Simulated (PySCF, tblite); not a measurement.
# C₆H₁₄AlN: geometry, infrared bands and NMR shifts

Aim: predict the infrared bands and NMR shifts of C₆H₁₄AlN (`C=C1CC[N@@+](C)([AlH3-])C1`).

Computed with tblite 0.8.0 and PySCF 2.14.0, with density-fitted response routines of our own, on a single molecule in the gas phase. Atoms are numbered from 0 throughout.

### 1 The starting structure

22 atoms, charge 0, multiplicity 1; geometry from: force field or distance geometry start.

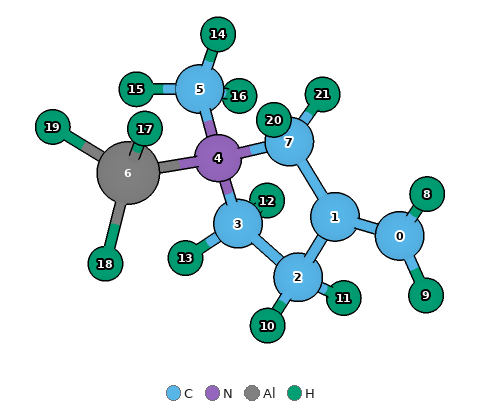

The starting geometry (carbon blue, nitrogen purple, aluminium grey, hydrogen teal), atoms numbered.

### 2 Geometry optimisation with GFN2-xTB

Job settings and geometry (Å):

```
{"job": {"kind": "relax", "xc": "GFN2-xTB", "basis": "xTB"}, "charge": 0, "multiplicity": 1}
C      2.575100     1.283100     0.538800
C      1.487400     0.544000     0.273300
C      1.332900    -0.839800     0.865800
C      0.098500    -1.297600     0.111500
N     -0.653900    -0.173000    -0.307600
C     -1.333200    -0.513400    -1.563600
Al    -2.001700     0.411100     0.885200
C      0.313500     0.861500    -0.557400
H      2.712500     2.277800     0.132800
H      3.357400     0.900200     1.195500
H      1.136800    -0.805800     1.943600
H      2.198700    -1.446800     0.593400
H      0.444800    -1.842000    -0.780100
H     -0.485000    -2.046900     0.691600
H     -1.407500     0.404900    -2.171100
H     -2.296700    -0.989000    -1.365000
H     -0.633600    -1.213100    -2.087600
H     -2.079500     1.997300     0.820400
H     -1.803900    -0.062300     2.385800
H     -3.429900    -0.099800     0.343800
H     -0.105100     1.871800    -0.301900
H      0.562100     0.797400    -1.648000
```

The run is started by

```bash
> OMP_NUM_THREADS=1 python probes_run.py task.json out
```

One launch serves the whole session: the jobs run in the order shown.

What it wrote:

```text
step      E/eV     max force
  0    -652.07531    3.191
  1    -652.37333    2.192
  2    -652.54280    1.039
  3    -652.65652    0.632
  4    -652.71792    0.394
  5    -652.74515    0.422
  6    -652.76821    0.458
  7    -652.79111    0.377
  8    -652.80854    0.280
  9    -652.82084    0.281
 10    -652.83296    0.284
 11    -652.84736    0.258
 12    -652.86222    0.275
 13    -652.87434    0.300
 14    -652.88271    0.210
 15    -652.88880    0.205
 16    -652.89444    0.219
 17    -652.90253    0.266
 18    -652.91404    0.341
 19    -652.92628    0.266
 20    -652.93602    0.195
 21    -652.94350    0.186
 22    -652.94905    0.223
 23    -652.95339    0.169
 24    -652.95728    0.146
 25    -652.96187    0.154
 26    -652.96784    0.239
 27    -652.97412    0.225
 28    -652.97880    0.143
 29    -652.98244    0.142
 30    -652.98679    0.147
 31    -652.99233    0.199
 32    -652.99824    0.176
 33    -653.00265    0.203
 34    -653.00544    0.137
 35    -653.00805    0.146
 36    -653.01031    0.090
 37    -653.01182    0.068
 38    -653.01316    0.085
 39    -653.01422    0.094
 40    -653.01516    0.073
 41    -653.01599    0.062
 42    -653.01677    0.066
 43    -653.01751    0.065
 44    -653.01823    0.068
 45    -653.01901    0.061
 46    -653.01991    0.072
 47    -653.02096    0.101
 48    -653.02207    0.087
 49    -653.02320    0.084
 50    -653.02441    0.079
 51    -653.02586    0.105
 52    -653.02753    0.124
 53    -653.02915    0.082
 54    -653.03060    0.075
 55    -653.03209    0.087
 56    -653.03386    0.133
 57    -653.03576    0.124
 58    -653.03734    0.077
 59    -653.03879    0.096
 60    -653.04055    0.120
 61    -653.04523    0.175
 62    -653.04816    0.136
 63    -653.05164    0.097
 64    -653.05378    0.090
 65    -653.05560    0.132
 66    -653.05737    0.113
 67    -653.05925    0.088
 68    -653.06122    0.084
 69    -653.06255    0.087
 70    -653.06435    0.067
 71    -653.06547    0.062
 72    -653.06653    0.068
 73    -653.06792    0.097
 74    -653.07022    0.128
 75    -653.07320    0.116
 76    -653.07623    0.107
 77    -653.07851    0.136
 78    -653.08083    0.132
 79    -653.08292    0.112
 80    -653.08635    0.081
 81    -653.08745    0.086
 82    -653.08885    0.068
 83    -653.08971    0.059
 84    -653.09046    0.049
 85    -653.09095    0.049
 86    -653.09137    0.043
 87    -653.09177    0.033
 88    -653.09210    0.035
 89    -653.09243    0.045
 90    -653.09282    0.051
 91    -653.09330    0.043
 92    -653.09380    0.035
 93    -653.09417    0.031
 94    -653.09441    0.028
 95    -653.09458    0.023
 96    -653.09470    0.021
 97    -653.09480    0.024
 98    -653.09487    0.023
 99    -653.09494    0.017
100    -653.09500    0.016
101    -653.09507    0.016
102    -653.09515    0.025
103    -653.09524    0.025
104    -653.09534    0.021
105    -653.09542    0.020
106    -653.09549    0.019
107    -653.09556    0.022
108    -653.09563    0.025
109    -653.09572    0.018
110    -653.09582    0.023
111    -653.09590    0.018
112    -653.09597    0.019
113    -653.09605    0.017
114    -653.09613    0.019
115    -653.09620    0.021
116    -653.09627    0.018
117    -653.09633    0.017
118    -653.09641    0.021
119    -653.09648    0.018
120    -653.09654    0.016
121    -653.09658    0.011
122    -653.09660    0.009
```

Relaxation path: (not every step is listed)

```tsv
step	energy from step 0 (eV)	largest force (eV/Å)
0	0.0000	3.1910
1	-0.2980	2.1922
2	-0.4675	1.0390
3	-0.5812	0.6322
4	-0.6426	0.3942
5	-0.6698	0.4221
6	-0.6929	0.4582
7	-0.7158	0.3765
8	-0.7332	0.2802
18	-0.8387	0.3410
28	-0.9035	0.1430
38	-0.9379	0.0848
48	-0.9468	0.0874
58	-0.9620	0.0767
68	-0.9859	0.0845
78	-1.0055	0.1316
88	-1.0168	0.0350
98	-1.0196	0.0232
108	-1.0203	0.0247
117	-1.0210	0.0173
118	-1.0211	0.0210
119	-1.0212	0.0180
120	-1.0212	0.0158
121	-1.0213	0.0110
122	-1.0213	0.0095
```

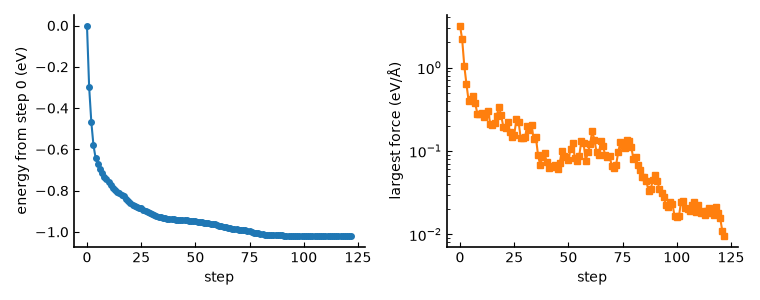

Energy and largest force along the relaxation.

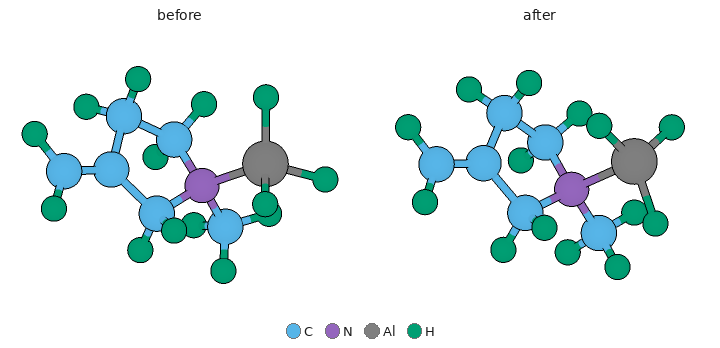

Before and after, at one scale.

Distances of close pairs at the start and the end, largest changes first:

```tsv
bond	before (Å)	after (Å)	change (Å)
N4–Al6	1.892	2.051	+0.159
C3–N4	1.417	1.460	+0.044
Al6–H19	1.611	1.575	-0.036
C1–C7	1.473	1.503	+0.031
C7–H20	1.123	1.098	-0.025
C5–H16	1.120	1.096	-0.024
N4–C7	1.438	1.461	+0.022
C7–H21	1.120	1.098	-0.022
```

The final coordinates are the input of the step that follows.

### 3 Harmonic vibrations with GFN2-xTB

Job settings and geometry (Å):

```
{"job": {"kind": "ir", "xc": "GFN2-xTB", "basis": "xTB"}, "charge": 0, "multiplicity": 1}
C      2.571870     1.164062     0.644719
C      1.485607     0.460787     0.384896
C      1.136162    -0.890594     0.940619
C      0.091850    -1.399233    -0.041487
N     -0.625930    -0.189434    -0.434024
C     -1.397451    -0.382373    -1.647321
Al    -1.932136     0.497596     0.990610
C      0.381998     0.860811    -0.554442
H      2.738674     2.131959     0.205109
H      3.330499     0.803023     1.316569
H      0.681292    -0.765909     1.926656
H      1.999350    -1.548168     1.030831
H      0.571782    -1.862852    -0.914997
H     -0.608929    -2.108342     0.403745
H     -1.904379     0.548251    -1.900038
H     -2.157085    -1.142560    -1.462232
H     -0.765229    -0.695681    -2.485577
H     -2.583615     1.645561     0.126648
H     -0.999095     0.989194     2.152414
H     -2.712680    -0.858296     1.169720
H     -0.070573     1.820074    -0.270011
H      0.757608     0.941512    -1.583256
```

What it wrote:

```text
mode    cm-1     km/mol
  1      44.3      2.27
  2      95.8      0.40
  3     136.7      0.37
  4     184.3      0.27
  5     195.8      0.12
  6     230.1      0.46
  7     279.1      0.15
  8     293.3      0.36
  9     398.0      0.40
 10     406.2      1.46
 11     474.6      6.05
 12     487.4     20.69
 13     509.4     14.54
 14     559.8      7.60
 15     589.8      1.10
 16     685.8      0.72
 17     758.6    330.87
 18     767.3    572.65
 19     801.2    532.42
 20     834.0     12.84
 21     888.9      1.03
 22     896.2     27.16
 23     928.4      3.18
 24     945.3      1.27
 25     974.3      2.00
 26    1016.7      4.79
 27    1046.4      3.35
 28    1063.1      6.79
 29    1092.9      5.12
 30    1144.7      4.22
 31    1157.9     13.41
 32    1179.7      8.97
 33    1223.7     12.05
 34    1242.5     10.47
 35    1250.5      7.50
 36    1273.1      2.32
 37    1301.2      1.74
 38    1327.6      5.98
 39    1408.9      2.60
 40    1411.3      0.86
 41    1435.0     12.92
 42    1442.2      5.13
 43    1463.6      7.44
 44    1469.6      6.67
 45    1478.8     10.21
 46    1626.9    363.13
 47    1646.1    363.21
 48    1669.3    240.93
 49    1744.7     24.20
 50    2878.3     13.84
 51    2885.1     71.46
 52    2900.4     18.66
 53    2928.9     55.30
 54    2958.7     14.06
 55    2972.9     18.35
 56    3000.3     14.15
 57    3009.7      2.64
 58    3011.5     30.96
 59    3115.3     12.65
 60    3141.1     26.11
```

Which atoms move in the most intense modes:

```tsv
cm⁻¹	km/mol	atoms
759	330.9	H19 59 %, H17 19 %, H18 15 %
767	572.6	H18 37 %, H17 31 %, H19 23 %
801	532.4	H17 45 %, H18 39 %
1627	363.1	H17 93 %
1646	363.2	H19 96 %
1669	240.9	H18 93 %
2885	71.5	H12 85 %
2929	55.3	H16 93 %
```

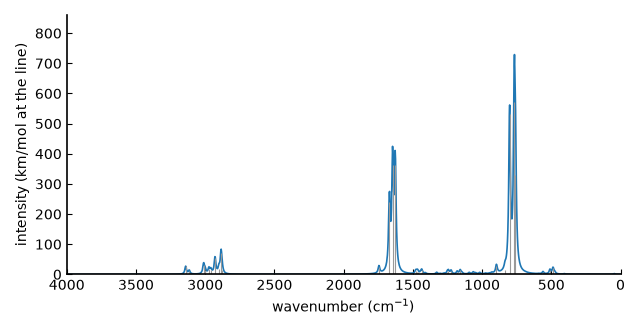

The infrared spectrum from these modes, unscaled. Lines are broadened to a width of 14 cm⁻¹ (Lorentzian).

### 4 Nuclear shieldings: PBE0/pcSseg-1

Settings changed since step 3:

```diff
@@ -1,2 +1,2 @@
-{"job": {"kind": "ir", "xc": "GFN2-xTB", "basis": "xTB"}, "charge": 0, "multiplicity": 1}
+{"job": {"kind": "nmr", "xc": "PBE0", "basis": "pcSseg-1"}, "charge": 0, "multiplicity": 1}
 C      2.571870     1.164062     0.644719
```

Method: GIAO PBE0/pcSseg-1 NMR shielding, non-relativistic, gas phase.

What it wrote:

```text
coarse grid: 17888 points
cycle   1  E = -533.6125751855  dE =  9.037e-01  |g| = 3.713e-01  |ddm| = 4.102e+00
cycle   2  E = -533.6212398644  dE = -8.665e-03  |g| = 3.551e-01  |ddm| = 7.533e-01
cycle   3  E = -533.6516640580  dE = -3.042e-02  |g| = 8.031e-02  |ddm| = 3.618e-01
cycle   4  E = -533.6528637343  dE = -1.200e-03  |g| = 4.046e-02  |ddm| = 1.061e-01
cycle   5  E = -533.6532678594  dE = -4.041e-04  |g| = 6.544e-03  |ddm| = 4.318e-02
cycle   6  E = -533.6532763497  dE = -8.490e-06  |g| = 2.779e-03  |ddm| = 8.678e-03
final grid: 165344 points
cycle   7  E = -533.6995199155  dE = -4.707e-05  |g| = 8.794e-03  |ddm| = 3.943e-02
cycle   8  E = -533.6995063572  dE =  1.356e-05  |g| = 1.153e-02  |ddm| = 1.829e-02
cycle   9  E = -533.6995387723  dE = -3.242e-05  |g| = 2.065e-03  |ddm| = 1.129e-02
cycle  10  E = -533.6995398149  dE = -1.043e-06  |g| = 2.206e-04  |ddm| = 1.718e-03
cycle  11  E = -533.6995398242  dE = -9.323e-09  |g| = 1.017e-04  |ddm| = 2.482e-04
cycle  12  E = -533.6995398263  dE = -2.033e-09  |g| = 2.999e-05  |ddm| = 1.111e-04
cycle  13  E = -533.6995398265  dE = -1.883e-10  |g| = 5.020e-06  |ddm| = 3.207e-05
converged SCF energy = -533.6995398265

GIAO shielding tensors (ppm)
atom      isotropic    diamagn.    paramagn.     s11        s22        s33       span
  0 C       72.727     249.272    -176.545    -38.084     90.051    166.214    204.298
  1 C       31.944     264.030    -232.086    -79.557     50.363    125.027    204.584
  2 C      149.586     249.157     -99.572    126.390    152.838    169.528     43.138
  3 C      127.660     248.404    -120.744     94.370    120.480    168.131     73.761
  4 N      210.180     323.319    -113.139    154.671    228.009    247.859     93.188
  5 C      140.648     245.852    -105.204    110.284    127.860    183.800     73.516
  6 Al     404.629     796.723    -392.095    376.004    396.107    441.774     65.770
  7 C      124.332     248.239    -123.907     92.660    118.505    161.830     69.170
  8 H       26.336      30.285      -3.949     22.831     24.751     31.426      8.595
  9 H       26.207      29.455      -3.248     22.845     24.629     31.147      8.303
 10 H       28.226      30.655      -2.429     24.619     26.516     33.541      8.922
 11 H       29.231      30.671      -1.440     24.998     27.303     35.394     10.397
 12 H       29.289      31.832      -2.543     24.339     28.722     34.806     10.467
 13 H       28.192      31.331      -3.139     24.388     26.544     33.645      9.258
 14 H       28.452      29.903      -1.451     23.855     26.574     34.927     11.072
 15 H       28.689      29.491      -0.802     24.368     26.389     35.309     10.941
 16 H       29.781      29.930      -0.148     25.723     27.232     36.389     10.666
 17 H       27.677      31.377      -3.700     24.298     26.674     32.060      7.762
 18 H       27.631      31.183      -3.552     23.623     27.588     31.682      8.059
 19 H       27.693      31.269      -3.576     24.090     26.462     32.527      8.438
 20 H       27.302      32.091      -4.789     22.832     27.367     31.709      8.878
 21 H       28.642      32.187      -3.545     23.708     28.625     33.593      9.885
```

Wall time 83 s (1 thread of Arm Neoverse N1, shared host); peak memory 1 GiB.

The references, computed at this level on geometries of the same kind, shield at (ppm): ¹H TMS 31.72, ¹³C TMS 186.9, ¹⁵N NH3 267.7, ²⁷Al AlH4- 490.0. Their shielding less the atom's gives the shift. The references are single molecules in the gas phase, so shifts against H2O, NH3, PH3, H3PO4 or CFCl3 are not on the usual liquid scales and can be off by tens of ppm. Shifts against hydride references such as AlH4− lie on their own scale. Atoms listed in one row are averaged.

```tsv
atoms	environment	σ (ppm)	δ (ppm)
C1	fully substituted alkene carbon	31.9	155.0
C0	terminal =CH2 carbon	72.7	114.2
C7	allylic sp3 CH2 bonded to N	124.3	62.6
C3	sp3 CH2 bonded to N	127.7	59.3
C5	methyl carbon bonded to N	140.6	46.3
C2	allylic sp3 CH2	149.6	37.3
H9	hydrogen on a terminal =CH2 carbon	26.21	5.51
H8	hydrogen on a terminal =CH2 carbon	26.34	5.38
H20	hydrogen on an allylic sp3 CH2 bonded to N	27.30	4.41
H17, H18, H19	hydrogen on an aluminium bonded to N	27.67	4.05
H13	hydrogen on an sp3 CH2 bonded to N	28.19	3.52
H10	hydrogen on an allylic sp3 CH2	28.23	3.49
H21	hydrogen on an allylic sp3 CH2 bonded to N	28.64	3.07
H14, H15, H16	hydrogen on a methyl carbon bonded to N	28.97	2.74
H11	hydrogen on an allylic sp3 CH2	29.23	2.49
H12	hydrogen on an sp3 CH2 bonded to N	29.29	2.43
N4	donor nitrogen of a Lewis adduct	210.2	57.5
Al6	aluminium bonded to N, 3 H	404.6	85.3
```

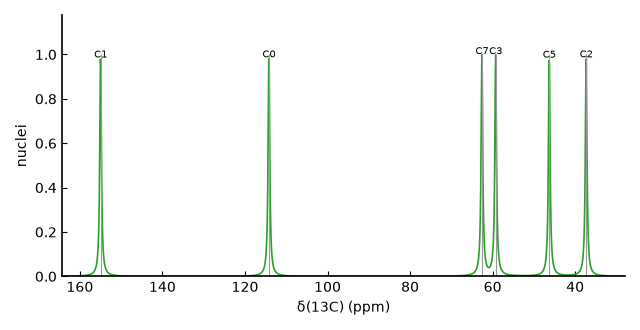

¹³C lines at the computed shifts, without couplings. Lines are broadened to a width of 0.47 ppm (Lorentzian).

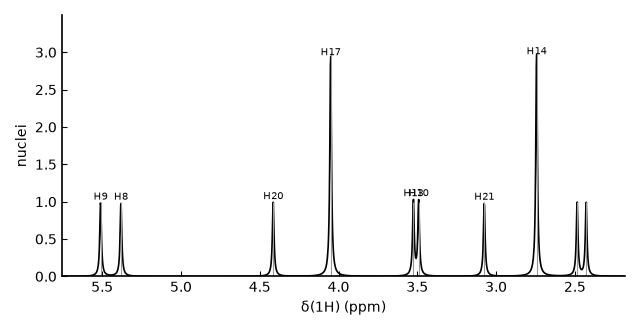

¹H lines at the computed shifts, without couplings. Lines are broadened to a width of 0.01 ppm (Lorentzian).

The run also stored atomic charges by several schemes (e):

```tsv
atoms	Mulliken	IAO	Hirshfeld	ESP fit
C0	-0.04	-0.34	-0.11	-0.63
C1	-0.47	0.02	0.02	0.20
C2	-0.12	-0.27	-0.07	-0.17
C3	0.02	-0.15	-0.01	-0.22
N4	-0.83	-0.19	-0.02	0.07
C5	-0.07	-0.31	-0.05	-0.51
Al6	0.60	0.42	0.28	0.70
C7	0.15	-0.17	-0.01	-0.06
```

Hirshfeld charges:

C0 -0.11; C1 0.02; C2 -0.07; C3 -0.01; N4 -0.02; C5 -0.05; Al6 0.28; C7 -0.01; H8 0.05; H9 0.05; H10 0.05; H11 0.05; H12 0.04; H13 0.05; H14 0.06; H15 0.06; H16 0.05; H17 -0.20; H18 -0.19; H19 -0.20; H20 0.05; H21 0.05

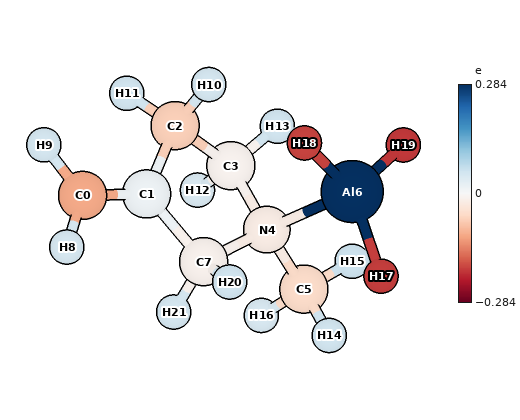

Hirshfeld charges, as colours on the atoms.

Mayer bond orders: C0–C1 2.05, C1–C2 1.01, C2–C3 1.04, C3–N4 0.88, N4–C5 0.92, N4–Al6 0.34, N4–C7 0.85, C7–C1 0.98.

Ring of atoms C1, C2, C3, N4, C7: NICS(0) -4.9, NICS(1) -3.6, NICS(1)zz -5.1 ppm (means of both faces).

### 5 Outcome

| quantity | value |
| --- | --- |
| strongest single infrared mode (GFN2-xTB) | 767 cm⁻¹, 573 km/mol |
| zero-point energy (GFN2-xTB) | 111.9 kcal/mol |
| ¹³C shifts against TMS (PBE0/pcSseg-1) | 155.0, 114.2, 62.6, 59.3, 46.3, 37.3 ppm |
| ¹H shifts against TMS (PBE0/pcSseg-1, means over atoms taken as alike) | 5.51, 5.38, 4.41, 4.05, 3.52, 3.49, 3.07, 2.74, 2.49, 2.43 ppm |
| ¹⁵N shifts against NH3 (PBE0/pcSseg-1) | 57.5 ppm |
| ²⁷Al shifts against AlH4- (PBE0/pcSseg-1) | 85.3 ppm |

The optimisation took 122 steps and gained 1.021 eV; among the close pairs (by a distance rule), N4–Al6 changed most, from 1.892 to 2.051 Å. No mode is imaginary among the 60: a minimum at this level. The strongest single mode, at 767 cm⁻¹, is spread over several atoms, H18, H17, H19 among them. Unscaled tight-binding wavenumbers are off by several per cent, some by more. Its intensities can rank the bands wrongly. C1 (fully substituted alkene carbon) lies farthest downfield among carbon, at 155.0 ppm; the olefinic region.
